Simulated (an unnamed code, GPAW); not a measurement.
# A Li chain with one Ag atom in line: relaxation, then transmission at several levels

Wanted: T(E) of a Li chain with one Ag atom in line at a relaxed geometry in two programs, beside the unrelaxed structure.

Main program and level: GPAW 26.7.0 and the unnamed code; unnamed-code plane waves; relaxation of the junction with the lead ends held; PAW set soft_1, in the first sound run; inputs show where later runs differ.

### 1. Starting point

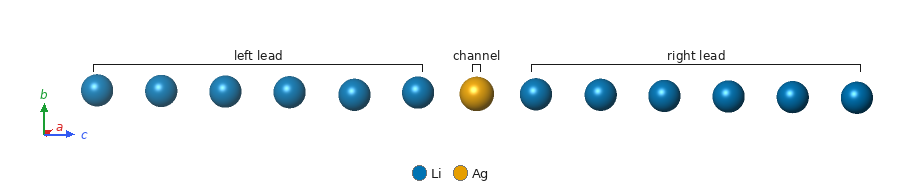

The cell as given, from the side, with the c axis across the page (lithium blue, silver orange).

The cell holds 13 atoms: 12 Li and 1 Ag. Cell: a = 9.000 Å, b = 9.000 Å, c = 37.889 Å, α = 90.0°, β = 90.0°, γ = 90.0°. Regions: left lead, 6 atoms (6 Li); channel, 1 atom (1 Ag); right lead, 6 atoms (6 Li). Vacuum lies along a and b. The structure is stacked along c, and the current runs across the ab planes.

### 2. Relaxation

Transmission follows bond lengths closely, so the atoms between the held lead ends are relaxed first, from a slightly shaken start that lets symmetry break.

input.yaml

```yaml
crystal:
  lattice:
    - [9.0, 0.0, 0.0]
    - [0.0, 9.0, 0.0]
    - [0.0, 0.0, 37.889]
  atoms:
    - { symbol: Li, position: [0.5, 0.5, 0.0389295046] }
    - { symbol: Li, position: [0.5, 0.5, 0.1167885138] }
    - { symbol: Li, position: [0.5, 0.5, 0.194647523] }
    - { symbol: Li, position: [0.5, 0.5, 0.2725065322] }
    - { symbol: Li, position: [0.5060891885, 0.4897388936, 0.3511241236] }
    - { symbol: Li, position: [0.5002321241, 0.5043941667, 0.4285298867] }
    - { symbol: Ag, position: [0.5060908621, 0.5001058125, 0.4995912565] }
    - { symbol: Li, position: [0.5019349497, 0.5014403562, 0.5714929087] }
    - { symbol: Li, position: [0.4991756539, 0.5023981356, 0.6501921265] }
    - { symbol: Li, position: [0.5, 0.5, 0.7274934678] }
    - { symbol: Li, position: [0.5, 0.5, 0.805352477] }
    - { symbol: Li, position: [0.5, 0.5, 0.8832114862] }
    - { symbol: Li, position: [0.5, 0.5, 0.9610704954] }
kpoints:
  mp_grid: { grid: [1, 1, 2] }
hamiltonian:
  xc: pbe
  pseudopotentials: { kind: paw, paw: { folder: soft_1 } }
scf:
  occupations: { method: fermi_dirac, width: 0.1 }
relax:
  f_tol: 0.03
  max_steps: 80
  constraints: [{ sites: [0, 1, 2, 3, 9, 10, 11, 12] }]
```

On the command line:

```bash
$ dft run input.yaml --threads 4 --pin off --max-ram 8192MiB --backend cpu --events-out ev --progress --plain --runs-dir out
```

Numbers of over 12 decimals in the logs are rounded to 6 here.

The log of the run:

```text
Engine: dft, aarch64-unknown-linux-gnu
Pseudopotentials: kind: paw
Pseudopotential: Li, paw, valence charge 3, recommended cutoff 420 eV (normal), soft_1/Li.paw
Pseudopotential: Ag, paw, valence charge 19, recommended cutoff 420 eV (normal), soft_1/Ag.paw
Functional definition: PBE
  parameter kappa = 0.804
  parameter beta = 0.066725
  exchange = pbe_x(kappa = kappa, mu = beta*pi^2/3)
  correlation = pbe_c(beta = beta)
Crystal: 13 atoms, lattice volume = 3069.009 Å³
Basis set: ecut = 420 eV, 59931 PW (Γ), exchange–correlation on 128×128×512 points (8 copies of the dense FFT grid, shifted against one another)
Bands: 41, of which v1, the nominal top of the filled ones, is band 28 counted from 1 (27 counted from 0)
Symmetry: 1 space group operations
Space group: P1 (ITA 1), of the structure as read, at distance tolerance 1.5e-4 Å
k-points: 2
Non-local potential: Li, projectors of the file, l = 0: 3, l = 1: 2, l = 2: 1
Non-local potential: Ag, projectors of the file, l = 0: 3, l = 1: 2, l = 2: 2, l = 3: 1
PAW form: soft (Blöchl's): semilocal exchange-correlation on the pseudo side does not see the compensation charge
PAW one-centre angular grid: Li, 110 points (default); XC on 96 Gauss nodes
PAW one-centre angular grid: Ag, 590 points (default); XC on 64 Gauss nodes
Initial density: superposition of atomic densities (neutral atoms: chi_scale 0, normalization atom)
Initial wavefunctions: pseudopotential atomic-orbital guess
Functional: x = pbe(κ = 0.804, μ = 0.219515), c = pbe(β = 0.066725)
iter 1 solved again at ethr=1.78e-3 eV; its pass at ethr=3.10e-3 eV (dr2=9.76e-1 eV) is discarded
SCF iter   1: F=—  HF=-10033.985397 eV  |F-HF|=—  |Δ(HF+E_count)|=         —  Δρ=2.89e-3  dr2=9.93e-1  ethr=1.78e-3  ⟨swp⟩=1.0  Hψ=771  notcnv=0
preconditioner: auto → LDOS  [metal: Δε(μ)=0.115 eV  Ē_g=3.442 eV  σ=0.100 eV  W_gap=0.28  n_scr=120 (ndim 8)  ℏωp=3.2 eV  f_vac=0.547  D(μ)=8.79/eV (n_scr^D=20)  β→1.0]
SCF iter   2: F=—  HF=-10033.857339 eV  |F-HF|=—  |Δ(HF+E_count)|=   1.28e-1  Δρ=1.40e-3  dr2=1.44e-1  ethr=1.78e-3  ⟨swp⟩=5.5  Hψ=193  notcnv=0
SCF iter   3: F=—  HF=-10033.898017 eV  |F-HF|=—  |Δ(HF+E_count)|=   4.07e-2  Δρ=1.90e-3  dr2=1.28e-1  ethr=2.61e-4  ⟨swp⟩=5.5  Hψ=179  notcnv=0  defer=1
SCF iter   4: F=—  HF=-10033.881973 eV  |F-HF|=—  |Δ(HF+E_count)|=   1.60e-2  Δρ=1.03e-3  dr2=3.78e-2  ethr=2.32e-4  ⟨swp⟩=4.0  Hψ=181  notcnv=0  defer=1
SCF iter   5: F=—  HF=-10033.877682 eV  |F-HF|=—  |Δ(HF+E_count)|=   4.29e-3  Δρ=3.02e-4  dr2=5.23e-3  ethr=6.87e-5  ⟨swp⟩=2.5  Hψ=114  notcnv=0
SCF iter   6: F=—  HF=-10033.878028 eV  |F-HF|=—  |Δ(HF+E_count)|=   3.46e-4  Δρ=9.08e-5  dr2=5.43e-4  ethr=9.52e-6  ⟨swp⟩=2.0  Hψ=105  notcnv=0
SCF iter   7: F=—  HF=-10033.878125 eV  |F-HF|=—  |Δ(HF+E_count)|=   9.74e-5  Δρ=4.06e-5  dr2=1.72e-4  ethr=9.87e-7  ⟨swp⟩=2.0  Hψ=106  notcnv=0
SCF iter   8: F=-10033.878126 eV  HF=-10033.878122 eV  |F-HF|=4.39e-6  |Δ(HF+E_count)|=   3.22e-6  Δρ=1.27e-5  dr2=1.30e-5  ethr=4.09e-8  ⟨swp⟩=4.0  Hψ=305  notcnv=0
SCF 1 converged in 8 iterations: F = -10033.878126 eV  dr2 = 1.30e-5
  greatest PAW one-centre occupation: 1.001 electrons in one spin orbital (limit 2), on the Ag atom at site 6 (counted from 0), in its partial waves of l = 0
relax step   1: F+E_penalty+E_count = -10033.87812649 eV  Δ(F+E_penalty+E_count) = +0.000e0 eV  max|allowed force component| = 3.153e-1 eV/Å  Δτ_max = 0.0000 Å  (8 SCF iters, dr2 threshold 2.25e-5 eV, accepted)
Initial density: handed on by an earlier stage of this run
Initial wavefunctions: those handed on with the density
iter 1 solved again at ethr=1.07e-4 eV; its pass at ethr=3.10e-3 eV (dr2=5.86e-2 eV) is discarded
SCF iter   1: F=—  HF=-10033.929271 eV  |F-HF|=—  |Δ(HF+E_count)|=         —  Δρ=3.55e-4  dr2=3.64e-2  ethr=1.07e-4  ⟨swp⟩=1.0  Hψ=286  notcnv=0
preconditioner: auto → LDOS  [metal: Δε(μ)=0.093 eV  Ē_g=3.173 eV  σ=0.100 eV  W_gap=0.23  n_scr=120 (ndim 8)  ℏωp=3.2 eV  f_vac=0.605  D(μ)=8.67/eV (n_scr^D=12)  β→1.0]
SCF iter   2: F=—  HF=-10033.929021 eV  |F-HF|=—  |Δ(HF+E_count)|=   2.51e-4  Δρ=3.35e-4  dr2=5.58e-3  ethr=6.62e-5  ⟨swp⟩=2.0  Hψ=94  notcnv=0
SCF iter   3: F=—  HF=-10033.929063 eV  |F-HF|=—  |Δ(HF+E_count)|=   4.19e-5  Δρ=3.15e-4  dr2=3.14e-3  ethr=1.01e-5  ⟨swp⟩=2.0  Hψ=126  notcnv=0
SCF iter   4: F=—  HF=-10033.928319 eV  |F-HF|=—  |Δ(HF+E_count)|=   7.44e-4  Δρ=4.80e-5  dr2=1.76e-4  ethr=5.71e-6  ⟨swp⟩=2.0  Hψ=140  notcnv=0
SCF iter   5: F=—  HF=-10033.928394 eV  |F-HF|=—  |Δ(HF+E_count)|=   7.56e-5  Δρ=3.28e-5  dr2=8.80e-5  ethr=3.19e-7  ⟨swp⟩=2.0  Hψ=109  notcnv=0
SCF iter   6: F=—  HF=-10033.928425 eV  |F-HF|=—  |Δ(HF+E_count)|=   3.08e-5  Δρ=1.74e-5  dr2=2.57e-5  ethr=1.60e-7  ⟨swp⟩=2.0  Hψ=106  notcnv=0
SCF iter   7: F=-10033.928425 eV  HF=-10033.928425 eV  |F-HF|=5.47e-9  |Δ(HF+E_count)|=   2.65e-8  Δρ=5.35e-6  dr2=3.98e-6  ethr=1.13e-8  ⟨swp⟩=4.0  Hψ=268  notcnv=0
SCF 2 converged in 7 iterations: F = -10033.928425 eV  dr2 = 3.98e-6
relax step   2: F+E_penalty+E_count = -10033.92842513 eV  Δ(F+E_penalty+E_count) = -5.030e-2 eV  max|allowed force component| = 9.071e-2 eV/Å  Δτ_max = 0.1245 Å  (7 SCF iters, dr2 threshold 6.21e-6 eV, accepted)
SCF iter   1: F=—  HF=-10033.934663 eV  |F-HF|=—  |Δ(HF+E_count)|=         —  Δρ=2.27e-4  dr2=1.29e-2  ethr=2.10e-4  ⟨swp⟩=4.0  Hψ=172  notcnv=0  defer=2
preconditioner: auto → LDOS  [metal: Δε(μ)=0.094 eV  Ē_g=3.235 eV  σ=0.100 eV  W_gap=0.23  n_scr=120 (ndim 8)  ℏωp=3.2 eV  f_vac=0.604  D(μ)=8.69/eV (n_scr^D=12)  β→1.0]
SCF iter   2: F=—  HF=-10033.934834 eV  |F-HF|=—  |Δ(HF+E_count)|=   1.71e-4  Δρ=1.95e-4  dr2=3.09e-3  ethr=2.35e-5  ⟨swp⟩=2.0  Hψ=110  notcnv=0
SCF iter   3: F=—  HF=-10033.934431 eV  |F-HF|=—  |Δ(HF+E_count)|=   4.03e-4  Δρ=1.04e-4  dr2=4.81e-4  ethr=5.62e-6  ⟨swp⟩=2.0  Hψ=122  notcnv=0
SCF iter   4: F=—  HF=-10033.934380 eV  |F-HF|=—  |Δ(HF+E_count)|=   5.09e-5  Δρ=3.37e-5  dr2=7.23e-5  ethr=8.74e-7  ⟨swp⟩=2.0  Hψ=139  notcnv=0
SCF iter   5: F=—  HF=-10033.934460 eV  |F-HF|=—  |Δ(HF+E_count)|=   7.95e-5  Δρ=2.20e-5  dr2=3.10e-5  ethr=1.31e-7  ⟨swp⟩=2.5  Hψ=132  notcnv=0
SCF iter   6: F=—  HF=-10033.934467 eV  |F-HF|=—  |Δ(HF+E_count)|=   7.30e-6  Δρ=7.73e-6  dr2=6.31e-6  ethr=5.64e-8  ⟨swp⟩=2.0  Hψ=106  notcnv=0
SCF iter   7: F=—  HF=-10033.934470 eV  |F-HF|=—  |Δ(HF+E_count)|=   3.18e-6  Δρ=3.55e-6  dr2=1.10e-6  ethr=1.15e-8  ⟨swp⟩=2.5  Hψ=101  notcnv=0
SCF iter   8: F=—  HF=-10033.934471 eV  |F-HF|=—  |Δ(HF+E_count)|=   7.08e-7  Δρ=2.29e-6  dr2=5.07e-7  ethr=2.01e-9  ⟨swp⟩=2.0  Hψ=106  notcnv=0
SCF iter   9: F=-10033.934471 eV  HF=-10033.934471 eV  |F-HF|=6.59e-9  |Δ(HF+E_count)|=   4.18e-8  Δρ=6.74e-7  dr2=4.34e-8  ethr=1.82e-10  ⟨swp⟩=3.5  Hψ=279  notcnv=0
SCF 3 converged in 9 iterations: F = -10033.934471 eV  dr2 = 4.34e-8
relax step   3: F+E_penalty+E_count = -10033.93447095 eV  Δ(F+E_penalty+E_count) = -6.046e-3 eV  max|allowed force component| = 2.536e-2 eV/Å  Δτ_max = 0.0681 Å  (9 SCF iters, accepted)
[... from here on, the SCF cycles and remarks between the steps are left out ...]
relax step   4: F+E_penalty+E_count = -10033.95463788 eV  Δ(F+E_penalty+E_count) = -2.017e-2 eV  max|allowed force component| = 7.402e-2 eV/Å  Δτ_max = 0.1950 Å  (10 SCF iters, accepted)
relax step   5: F+E_penalty+E_count = -10033.98853575 eV  Δ(F+E_penalty+E_count) = -3.390e-2 eV  max|allowed force component| = 6.494e-2 eV/Å  Δτ_max = 0.1918 Å  (10 SCF iters, accepted)
relax step   6: F+E_penalty+E_count = -10034.02087684 eV  Δ(F+E_penalty+E_count) = -3.234e-2 eV  max|allowed force component| = 4.545e-2 eV/Å  Δτ_max = 0.2000 Å  (9 SCF iters, dr2 threshold 3.25e-6 eV, accepted)
relax step   7: F+E_penalty+E_count = -10034.03453951 eV  Δ(F+E_penalty+E_count) = -1.366e-2 eV  max|allowed force component| = 5.279e-2 eV/Å  Δτ_max = 0.1923 Å  (9 SCF iters, dr2 threshold 1.01e-6 eV, accepted)
relax step   8: F+E_penalty+E_count = -10034.03864169 eV  Δ(F+E_penalty+E_count) = -4.102e-3 eV  max|allowed force component| = 7.638e-3 eV/Å  Δτ_max = 0.0928 Å  (8 SCF iters, dr2 threshold 1.37e-6 eV, accepted)
relax step   9: F+E_penalty+E_count = -10034.03864171 eV  Δ(F+E_penalty+E_count) = -1.293e-8 eV  max|allowed force component| = 7.616e-3 eV/Å  Δτ_max = 0.0000 Å  (2 SCF iters, accepted)
relax step  10: F+E_penalty+E_count = -10034.03996302 eV  Δ(F+E_penalty+E_count) = -1.321e-3 eV  max|allowed force component| = 7.788e-3 eV/Å  Δτ_max = 0.1025 Å  (9 SCF iters, accepted)
SCF iter   1: F=—  HF=-10034.038346 eV  |F-HF|=—  |Δ(HF+E_count)|=         —  Δρ=9.54e-4  dr2=7.88e-2  ethr=9.86e-4  ⟨swp⟩=5.0  Hψ=227  notcnv=0
preconditioner: auto → LDOS  [metal: Δε(μ)=0.109 eV  Ē_g=3.390 eV  σ=0.100 eV  W_gap=0.26  n_scr=120 (ndim 8)  ℏωp=3.2 eV  f_vac=0.599  D(μ)=8.70/eV (n_scr^D=12)  β→1.0]
SCF iter   2: F=—  HF=-10034.046520 eV  |F-HF|=—  |Δ(HF+E_count)|=   8.17e-3  Δρ=6.53e-4  dr2=5.45e-2  ethr=1.43e-4  ⟨swp⟩=2.0  Hψ=134  notcnv=0
SCF iter   3: F=—  HF=-10034.042734 eV  |F-HF|=—  |Δ(HF+E_count)|=   3.79e-3  Δρ=3.99e-4  dr2=8.79e-3  ethr=9.90e-5  ⟨swp⟩=2.0  Hψ=94  notcnv=0
SCF iter   4: F=—  HF=-10034.041730 eV  |F-HF|=—  |Δ(HF+E_count)|=   1.00e-3  Δρ=1.97e-4  dr2=2.47e-3  ethr=1.60e-5  ⟨swp⟩=2.0  Hψ=124  notcnv=0
SCF iter   5: F=—  HF=-10034.041541 eV  |F-HF|=—  |Δ(HF+E_count)|=   1.89e-4  Δρ=4.49e-5  dr2=2.38e-4  ethr=4.49e-6  ⟨swp⟩=2.0  Hψ=110  notcnv=0
SCF iter   6: F=—  HF=-10034.041581 eV  |F-HF|=—  |Δ(HF+E_count)|=   4.05e-5  Δρ=1.45e-5  dr2=1.97e-5  ethr=4.32e-7  ⟨swp⟩=2.0  Hψ=106  notcnv=0
SCF iter   7: F=—  HF=-10034.041735 eV  |F-HF|=—  |Δ(HF+E_count)|=   1.53e-4  Δρ=7.86e-6  dr2=8.09e-6  ethr=3.58e-8  ⟨swp⟩=2.5  Hψ=112  notcnv=0
SCF iter   8: F=—  HF=-10034.041742 eV  |F-HF|=—  |Δ(HF+E_count)|=   7.67e-6  Δρ=2.59e-6  dr2=1.90e-6  ethr=1.47e-8  ⟨swp⟩=2.0  Hψ=100  notcnv=0
SCF iter   9: F=—  HF=-10034.041742 eV  |F-HF|=—  |Δ(HF+E_count)|=   1.81e-7  Δρ=9.94e-7  dr2=2.38e-7  ethr=3.46e-9  ⟨swp⟩=2.0  Hψ=86  notcnv=0
SCF iter  10: F=-10034.041742 eV  HF=-10034.041742 eV  |F-HF|=5.77e-9  |Δ(HF+E_count)|=   5.28e-8  Δρ=5.25e-7  dr2=2.22e-8  ethr=1.82e-10  ⟨swp⟩=5.0  Hψ=243  notcnv=0
SCF 11 converged in 10 iterations: F = -10034.041742 eV  dr2 = 2.22e-8
relax step  11: F+E_penalty+E_count = -10034.04174243 eV  Δ(F+E_penalty+E_count) = -1.779e-3 eV  max|allowed force component| = 1.671e-2 eV/Å  Δτ_max = 0.1963 Å  (10 SCF iters, accepted)
SCF converged after 10 iterations
Free energy (F): -10034.041742 eV
Harris-Foulkes:  -10034.041742 eV  (|F-HF|=5.77e-9)
Internal energy: -10033.751380 eV  (E = F + TS)
E sigma→0 (E₀):  -10033.896561 eV
Entropy (-TS):   -0.290362 eV (-22.336 meV/atom)
Fermi energy:    -2.746473 eV
--- Per-component energies (eV) ---
  E_band       = -1863.302750
  E_kinetic    = 641.770269
  E_local      = -10529.921571  (includes V_loc(G=0)·N_el)
  E_nonlocal   = -207.975407
  E_hartree    = 4624.568688
  E_xc         = -240.520037
  E_vxc        = -305.404512  (∫ρ·V_xc dr)
  E_paw        = -4244.849308  (= ΣΔE_a)
  E_vpaw       = -710.912885  (= ΣTr[D̂ρ^β])
  E_aug_tail   = 0.003463  (compensation charges beyond the density's cutoff)
  E_ewald      = -76.827477
  E_smearing   = -0.290362  (= −TS)
  E_closure    = -0.000000  (closes the sum)
  Σ components = -10034.041742   (vs F -10034.041742, Δ=0.00e0)
--- Forces (eV/Å), atoms counted from 1 ---
  atom   1  Li     0.00000457    -0.00000586     0.00619271
  atom   2  Li    -0.00149863     0.00151039    -0.00865602
  atom   3  Li     0.01016876    -0.01000157     0.01786842
  atom   4  Li    -0.01516253     0.01362883     0.16847538
  atom   5  Li     0.00308895    -0.00219646    -0.00317657
  atom   6  Li    -0.00022891     0.00178442    -0.01274142
  atom   7  Ag     0.00625015    -0.00610672    -0.00007232
  atom   8  Li    -0.00063227     0.00010734     0.01671044
  atom   9  Li     0.00001396    -0.00088401     0.00453863
  atom  10  Li    -0.00390849     0.00313933    -0.17134109
  atom  11  Li     0.00217433    -0.00106333    -0.02145935
  atom  12  Li    -0.00028369     0.00010792     0.01020752
  atom  13  Li     0.00002014    -0.00001920    -0.00653057
  max |Σ_I F_I| component: 1.58e-5 eV/Å
--- Relaxed structure (11 steps of the walk, 11 accepted, 0 SCFs on fresh bases) ---
  F+E_penalty+E_count = -10034.04174243 eV   max|allowed force component| = 1.671e-2 eV/Å
  atoms:
    - { symbol: Li, position: [0.5, 0.5, 0.0389295046] }
    - { symbol: Li, position: [0.5, 0.5, 0.116789] }
    - { symbol: Li, position: [0.5, 0.5, 0.194647523] }
    - { symbol: Li, position: [0.5, 0.5, 0.2725065322] }
    - { symbol: Li, position: [0.558800, 0.441067, 0.355104] }
    - { symbol: Li, position: [0.483863, 0.510969, 0.436292] }
    - { symbol: Ag, position: [0.597522, 0.416716, 0.493938] }
    - { symbol: Li, position: [0.495003, 0.505638, 0.553659] }
    - { symbol: Li, position: [0.512024, 0.495106, 0.640564] }
    - { symbol: Li, position: [0.5, 0.5, 0.727493] }
    - { symbol: Li, position: [0.5, 0.5, 0.805352] }
    - { symbol: Li, position: [0.5, 0.5, 0.8832114862] }
    - { symbol: Li, position: [0.5, 0.5, 0.9610704954] }
```

The job ended after 95 s (4 threads of Arm Neoverse N1, shared host; peak memory 2.3 GiB; 6 min of CPU time).

The steps of the relaxation:

```tsv
step	energy less that of the first step (eV)	largest force component (eV/Å)
1	0.0000	0.3152
2	-0.0503	0.0907
3	-0.0563	0.0254
4	-0.0765	0.0740
5	-0.1104	0.0649
6	-0.1428	0.0455
7	-0.1564	0.0528
8	-0.1605	0.0076
9	-0.1605	0.0076
10	-0.1618	0.0078
11	-0.1636	0.0167
```

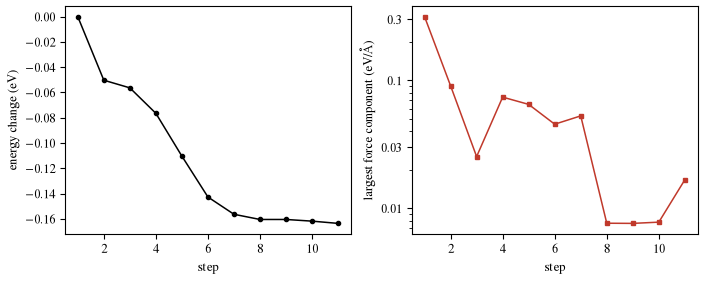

Energy and largest force along the relaxation.

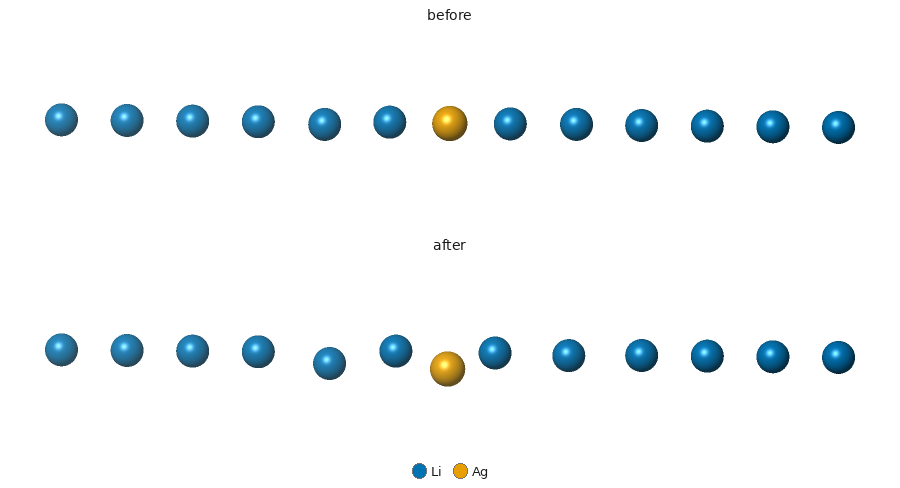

The structure before and after the relaxation, drawn at the same scale.

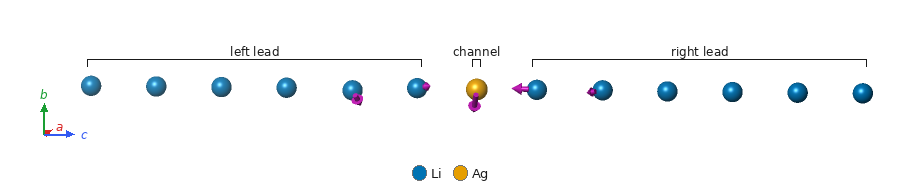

Displacements in the relaxation, exaggerated; the longest in the cell stands for 1.13 Å.

The atoms that moved most (Å):

```tsv
atom	dx	dy	dz	length
Ag7	0.823	-0.751	-0.214	1.134
Li8	-0.062	0.038	-0.676	0.680
Li5	0.474	-0.438	0.151	0.663
Li9	0.116	-0.066	-0.365	0.388
Li6	-0.147	0.059	0.294	0.334
```

Numbers from this step:

* free energy: -10034.0417 eV
* smearing term TS: 0.2904 eV
* symmetry operations: 1

The relaxation lowered the energy of the cell by 0.164 eV.

[end of part 1 of 3]

[Logs are printed without paths, hosts, clocks, repeated set-up lines and the standing remarks that a program may print on its own settings, such as how far it seeks lower states.]

[Hosts, paths, dates, database ids (printed as entryN), source tags and the programs' standing remarks are cut or masked in the printed files.]
